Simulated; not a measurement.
Single-point calculation, with input and output: AuI$_{3}$ (part 1 of 2)

System: AuI$_{3}$ (Pm-3m, 4 atoms in the cell).
Method: DFT r2SCAN+U, scalar-relativistic, plane waves, PAW, Ueff = 4 eV on Au atom 1 d, spin-polarised.

The structure was built on a prototype by a generator; it need not be a known phase. It belongs to a series of runs on one base structure; here: from atoms, default search.

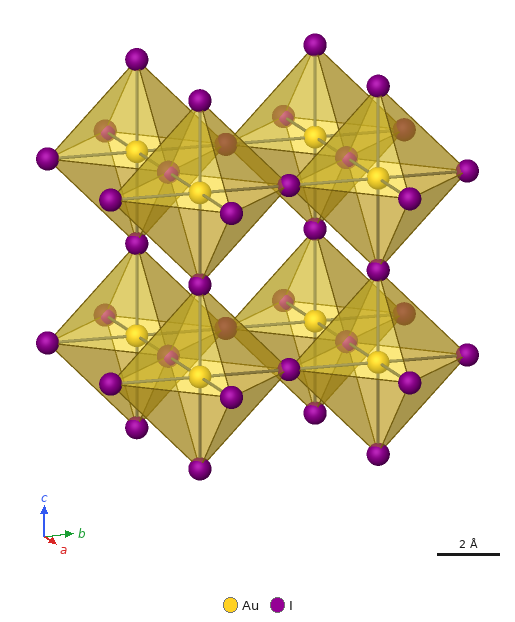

Figure 1. The structure as given in the input (polyhedral view of the cell of the calculation, seen slightly off an axis; polyhedra are completed across the faces of the cell).

Key numbers

| quantity | value |
| --- | --- |
| outcome | converged |
| space group (tolerance 0.01 Å) | Pm-3m (221) |
| electrons treated | 70 |
| free energy | −35745.6599 eV |
| Fermi energy | 1.042 eV |
| gap on the k-point mesh | none (metallic) |
| net moment of the cell | 0.00 μB |
| integrated absolute moment | 0.00 μB |
| pressure | −3.67 GPa |
| largest force (length of the vector) | under 0.001 eV/Å |
| hardware | 4 threads of Arm Neoverse N1, 16 GiB of memory available, shared host |
| wall time | 18 s (CPU time 69 s) |
| peak memory | 0.94 GiB |

Remarks

Warnings of the run: some starting moments were not kept; the state was not tested for a lower one; the exchange-correlation potential is rough where the density is thin. Spin–orbit coupling is left out, which matters for Au.

The input
```yaml
crystal:
  lattice:
    - [6.14039853, 0.0, 0.0]
    - [0.0, 6.14039853, 0.0]
    - [0.0, 0.0, 6.14039853]
  atoms:
    - { symbol: Au, position: [0.0, 0.0, 0.0], spin: 2.0 }
    - { symbol: I, position: [0.5, 0.0, 0.0] }
    - { symbol: I, position: [0.0, 0.0, 0.5] }
    - { symbol: I, position: [0.0, 0.5, 0.0] }
basis:
  ecutwfc: 500
  ecutrho_ratio: 4
kpoints:
  mp_grid: { grid: [3, 3, 3] }
hamiltonian:
  xc: r2scan
  hubbard: { sites: [{ site: 0, l: d, u_eff: 4.0 }] }
scf:
  occupations: { method: gaussian, width: 0.05 }
output:
  forces: true
  stress: true
  eigenvalues: true
  populations: true
  hubbard: { sites: [{ site: 0, l: d }] }
  write_density: true
  write_potential: true
  elf: true
  volumetric_format: npy
magnetization:
  spin_polarized: true
```

Launched with:
```bash
dft run input.yaml --threads 4 --pin off --max-ram 6144MiB --backend cpu --events-out ev --progress --plain --runs-dir out
```

Log
```
Au: projections on atomic orbitals take those of the free atom [Kr 4d10 4f14] 5s2 5p6 5d10 6s1, of charge +0.00 (hamiltonian.pseudopotentials.projection_atoms); the dataset's partial waves leave at most 9.9e-5 of an orbital's norm unspanned inside its sphere
I: projections on atomic orbitals take those of the free atom [Kr] 4d10 5s2 5p5, of charge +0.00 (hamiltonian.pseudopotentials.projection_atoms); the dataset's partial waves leave at most 9.4e-6 of an orbital's norm unspanned inside its sphere
Engine: dft, aarch64-unknown-linux-gnu
Pseudopotentials: kind: paw
Pseudopotential: Au, paw, valence charge 19, recommended cutoff 500 eV (meta_gga), Au.paw
Pseudopotential: I, paw, valence charge 17, recommended cutoff 500 eV (meta_gga), I.paw
Functional definition: r2SCAN
  parameter k0 = 0.174
  parameter k1 = 0.065
  parameter a1 = 4.9479
  exchange = r2scan_x(k0 = k0, k1 = k1, a1 = a1)
  correlation = r2scan_c
Crystal: 4 atoms, lattice volume = 231.521 Å³
Basis set: ecut = 500 eV, 5887 PW (Γ), exchange–correlation on 180×180×180 points (64 copies of the dense FFT grid, shifted against one another)
Bands: 44, of which v1, the nominal top of the filled ones, is band 35 counted from 1 (34 counted from 0)
Symmetry: 48 space group operations
Space group: Pm-3m (ITA 221), of the structure as read, at distance tolerance 6.1e-5 Å
Magnetic group: BNS 221.92 (UNI 1594), of the structure as read, at distance tolerance 6.1e-5 Å
k-points: 4 of 27
Non-local potential: Au, projectors of the file, l = 0: 3, l = 1: 2, l = 2: 2, l = 3: 1
Non-local potential: I, projectors of the file, l = 0: 2, l = 1: 2, l = 2: 2, l = 3: 2
PAW form: soft (Blöchl's): semilocal exchange-correlation on the pseudo side does not see the compensation charge
PAW frozen core: Au, regenerated for the run's functional (the file was generated under x = pbe(κ = 0.804, μ = 0.2195149727645171), c = pbe(β = 0.06672455060314922))
PAW frozen core: I, regenerated for the run's functional (the file was generated under x = pbe(κ = 0.804, μ = 0.2195149727645171), c = pbe(β = 0.06672455060314922))
PAW one-centre angular grid: Au, 590 points (default); XC on 160 Gauss nodes
PAW one-centre angular grid: I, 590 points (default); XC on 160 Gauss nodes
Initial density: superposition of atomic densities (chi_scale 0.1, normalization cell)
Starting moments: Σ|m| = 2 μB on 1 of 4 sites
Initial wavefunctions: pseudopotential atomic-orbital guess
Functional: x = r2scan, c = r2scan; τ floored in thin density (d = 2e-4 eV/Å³)
SCF iter   1: F=—  HF=-35745.466250 eV  |F-HF|=—  |Δ(HF+E_count)|=         —  Δρ=3.83e-2 (↑3.83e-2 ↓2.13e-2)  dr2=3.31e0  dr2_τ=1.46e-1  dr2_m=1.69e0  M=0.074 μB ∫|m|=0.551 μB  β_m=0.30  ethr=3.10e-3  ⟨swp⟩=8.5  Hψ=1572  notcnv=0  defer=4
preconditioner: auto → Resta (q_TF=auto, 2.235 Å⁻¹)  ε∞=2.8  [insulator: Δε(μ)=0.613 eV  Ē_g=10.228 eV  σ=0.050 eV  W_gap=0.88  n_scr=32 (ndim 8)  ℏωp=13.8 eV  f_vac=0.352  D(μ)=3.55/eV (n_scr^D=18)  ε∞_Penn≈2.8  vacuum switching on, ρ_ref=7.6e-3 e/Å³]
spin=Collinear: Resta preconditioning applied to the charge; magnetization (m = ρ↑ − ρ↓) channel mixes plain (no charge-response kernel on spin).
SCF iter   2: F=—  HF=-35745.202479 eV  |F-HF|=—  |Δ(HF+E_count)|=   2.64e-1  Δρ=2.33e-2 (↑2.33e-2 ↓2.10e-2)  dr2=5.28e-1  dr2_τ=2.36e-2  dr2_m=9.70e-1  M=0.074 μB ∫|m|=0.394 μB  β_m=0.30  ethr=3.10e-3  ⟨swp⟩=3.1  Hψ=575  notcnv=0  defer=17  κ⁻¹=1.0e0(r=1)
SCF iter   3: F=—  HF=-35745.358810 eV  |F-HF|=—  |Δ(HF+E_count)|=   1.56e-1  Δρ=1.73e-2 (↑1.48e-2 ↓1.73e-2)  dr2=1.01e-1  dr2_τ=8.63e-3  dr2_m=5.30e-1  M=0.074 μB ∫|m|=0.315 μB  β_m=0.30  ethr=7.54e-4  ⟨swp⟩=2.6  Hψ=517  notcnv=0  defer=24  κ⁻¹=2.1e-2(r=2)
SCF iter   4: F=—  HF=-35745.478920 eV  |F-HF|=—  |Δ(HF+E_count)|=   1.20e-1  Δρ=1.16e-2 (↑1.16e-2 ↓1.16e-2)  dr2=3.51e-3  dr2_τ=3.49e-3  dr2_m=2.84e-1  M=0.072 μB ∫|m|=0.297 μB  β_m=0.30  ethr=1.44e-4  ⟨swp⟩=2.8  Hψ=589  notcnv=0  defer=24  κ⁻¹=2.9e-4(r=3)
SCF iter   5: F=—  HF=-35745.559214 eV  |F-HF|=—  |Δ(HF+E_count)|=   8.03e-2  Δρ=8.64e-3 (↑8.52e-3 ↓8.64e-3)  dr2=1.73e-3  dr2_τ=1.93e-3  dr2_m=1.56e-1  M=0.062 μB ∫|m|=0.261 μB  β_m=0.30  ethr=5.01e-6  ⟨swp⟩=2.1  Hψ=582  notcnv=0  defer=24  κ⁻¹=6.5e-5(r=4)
SCF iter   6: F=—  HF=-35745.603759 eV  |F-HF|=—  |Δ(HF+E_count)|=   4.45e-2  Δρ=6.60e-3 (↑6.60e-3 ↓6.07e-3)  dr2=3.36e-3  dr2_τ=1.04e-3  dr2_m=8.49e-2  M=0.067 μB ∫|m|=0.228 μB  β_m=0.30  ethr=2.48e-6  ⟨swp⟩=3.4  Hψ=738  notcnv=0  defer=24  κ⁻¹=5.6e-6(r=5)
SCF iter   7: F=—  HF=-35745.627024 eV  |F-HF|=—  |Δ(HF+E_count)|=   2.33e-2  Δρ=4.77e-3 (↑4.77e-3 ↓4.74e-3)  dr2=4.84e-5  dr2_τ=6.44e-4  dr2_m=4.80e-2  M=0.049 μB ∫|m|=0.198 μB  β_m=0.36  ethr=2.48e-6  ⟨swp⟩=2.0  Hψ=405  notcnv=0  defer=24
Mixer restart at iter 7: flushing history
spin-set hold released at iteration 7 (site moments contracting): the magnetisation degrees of freedom join the quasi-Newton model from the next iteration; the mixer history was flushed
SCF iter   8: F=—  HF=-35745.642543 eV  |F-HF|=—  |Δ(HF+E_count)|=   1.55e-2  Δρ=3.37e-3 (↑3.27e-3 ↓3.37e-3)  dr2=2.03e-4  dr2_τ=3.19e-4  dr2_m=2.34e-2  M=0.037 μB ∫|m|=0.169 μB  β_m=1.20  ethr=6.91e-8  ⟨swp⟩=3.0  Hψ=682  notcnv=0  defer=24  κ⁻¹=1.0e0(r=1)
SCF iter   9: F=—  HF=-35745.658629 eV  |F-HF|=—  |Δ(HF+E_count)|=   1.61e-2  Δρ=1.86e-4 (↑1.86e-4 ↓1.36e-4)  dr2=7.78e-5  dr2_τ=1.71e-5  dr2_m=3.63e-5  M=0.007 μB ∫|m|=0.071 μB  β_m=0.30  ethr=6.91e-8  ⟨swp⟩=3.8  Hψ=845  notcnv=0  defer=24  κ⁻¹=9.6e-3(r=2)
SCF iter  10: F=—  HF=-35745.659190 eV  |F-HF|=—  |Δ(HF+E_count)|=   5.61e-4  Δρ=1.38e-4 (↑1.38e-4 ↓9.02e-5)  dr2=3.91e-5  dr2_τ=6.06e-7  dr2_m=1.84e-5  M=0.005 μB ∫|m|=0.059 μB  β_m=0.30  ethr=6.91e-8  ⟨swp⟩=2.0  Hψ=689  notcnv=0  defer=24  κ⁻¹=1.5e-3(r=3)
SCF iter  11: F=—  HF=-35745.659738 eV  |F-HF|=—  |Δ(HF+E_count)|=   5.47e-4  Δρ=9.30e-5 (↑9.30e-5 ↓6.58e-5)  dr2=2.45e-6  dr2_τ=2.22e-7  dr2_m=1.30e-5  M=0.002 μB ∫|m|=0.039 μB  β_m=0.30  ethr=5.58e-8  ⟨swp⟩=2.0  Hψ=615  notcnv=0  defer=24  κ⁻¹=4.4e-4(r=4)
SCF iter  12: F=—  HF=-35745.659813 eV  |F-HF|=—  |Δ(HF+E_count)|=   7.52e-5  Δρ=6.99e-5 (↑6.94e-5 ↓6.99e-5)  dr2=4.33e-7  dr2_τ=1.79e-7  dr2_m=1.01e-5  M=0.001 μB ∫|m|=0.030 μB  β_m=0.76  ethr=3.50e-9  ⟨swp⟩=3.0  Hψ=755  notcnv=0  defer=24  κ⁻¹=1.9e-5(r=5)
SCF iter  13: F=—  HF=-35745.659870 eV  |F-HF|=—  |Δ(HF+E_count)|=   5.77e-5  Δρ=3.44e-5 (↑3.44e-5 ↓3.39e-5)  dr2=1.32e-7  dr2_τ=2.57e-8  dr2_m=2.44e-6  M=0.001 μB ∫|m|=0.015 μB  β_m=0.30  ethr=6.19e-10  ⟨swp⟩=4.0  Hψ=940  notcnv=0  defer=24  κ⁻¹=2.2e-6(r=6)
SCF iter  14: F=—  HF=-35745.659889 eV  |F-HF|=—  |Δ(HF+E_count)|=   1.86e-5  Δρ=7.00e-6 (↑4.59e-6 ↓7.00e-6)  dr2=8.20e-8  dr2_τ=2.92e-9  dr2_m=5.60e-8  M=0.000 μB ∫|m|=0.002 μB  β_m=1.20  ethr=1.43e-10  ⟨swp⟩=20.9  Hψ=3498  notcnv=0  κ⁻¹=4.0e-7(r=7)
SCF iter  15: F=—  HF=-35745.659890 eV  |F-HF|=—  |Δ(HF+E_count)|=   4.63e-7  Δρ=2.80e-6 (↑2.04e-6 ↓2.80e-6)  dr2=2.34e-8  dr2_τ=5.28e-10  dr2_m=3.92e-9  M=0.000 μB ∫|m|=0.001 μB  β_m=0.86  ethr=1.17e-10  ⟨swp⟩=10.8  Hψ=2396  notcnv=0  κ⁻¹=4.0e-7(r=8)
iter 16 did not close the SCF: its close was put off for a magnetic moment that had not settled (scf_convergence_deferred on its scf_iter line)
SCF iter  16: F=-35745.659890 eV  HF=-35745.659890 eV  |F-HF|=5.94e-8  |Δ(HF+E_count)|=   8.05e-8  Δρ=1.67e-6 (↑1.44e-6 ↓1.67e-6)  dr2=1.14e-8  dr2_τ=2.66e-10  dr2_m=5.54e-10  M=0.000 μB ∫|m|=0.000 μB  β_m=0.30  ethr=3.35e-11  ⟨swp⟩=8.6  Hψ=1912  notcnv=0  κ⁻¹=8.2e-8(r=8)
iter 17 did not close the SCF: its close was put off for a magnetic moment that had not settled (scf_convergence_deferred on its scf_iter line)
SCF iter  17: F=-35745.659890 eV  HF=-35745.659890 eV  |F-HF|=5.39e-9  |Δ(HF+E_count)|=   6.60e-8  Δρ=7.88e-7 (↑5.82e-7 ↓7.88e-7)  dr2=1.17e-9  dr2_τ=4.64e-11  dr2_m=6.67e-10  M=-0.000 μB ∫|m|=0.000 μB  β_m=0.46  ethr=1.62e-11  ⟨swp⟩=6.0  Hψ=1913  notcnv=0  κ⁻¹=4.0e-7(r=8)
iter 18 did not close the SCF: its close was put off for a magnetic moment that had not settled (scf_convergence_deferred on its scf_iter line)
SCF iter  18: F=-35745.659890 eV  HF=-35745.659890 eV  |F-HF|=4.80e-10  |Δ(HF+E_count)|=   5.86e-9  Δρ=3.41e-7 (↑3.41e-7 ↓3.34e-7)  dr2=1.10e-10  dr2_τ=7.39e-12  dr2_m=2.18e-10  M=-0.000 μB ∫|m|=0.000 μB  β_m=0.36  ethr=1.68e-12  ⟨swp⟩=5.2  Hψ=1887  notcnv=0  κ⁻¹=2.7e-7(r=8)
SCF iter  19: F=-35745.659890 eV  HF=-35745.659890 eV  |F-HF|=1.96e-10  |Δ(HF+E_count)|=  5.17e-10  Δρ=9.83e-8 (↑9.83e-8 ↓9.31e-8)  dr2=9.40e-12  dr2_τ=3.28e-13  dr2_m=1.75e-11  M=-0.000 μB ∫|m|=0.000 μB  ethr=1.00e-12  ⟨swp⟩=5.0  Hψ=1762  notcnv=0
SCF 1 converged in 19 iterations: F = -35745.659890 eV  dr2 = 9.40e-12
  greatest PAW one-centre occupation: 1.003 electrons in one spin orbital (limit 2), on the Au atom at site 0 (counted from 0), in its partial waves of l = 0
```

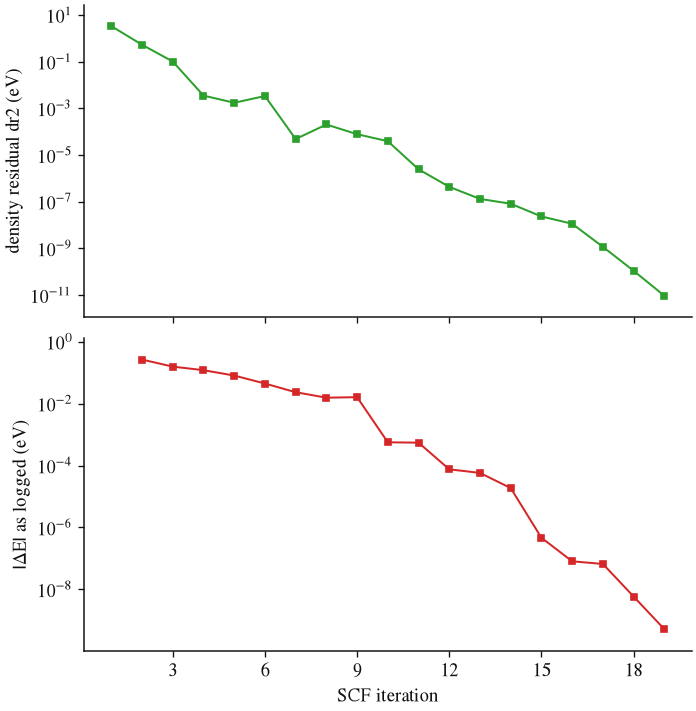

Figure 2. Convergence of the self-consistent field: density residual dr2 and size of the energy change against the SCF iteration. The residual comes down, with one marked jump up, by a factor of about 4, at step 8.
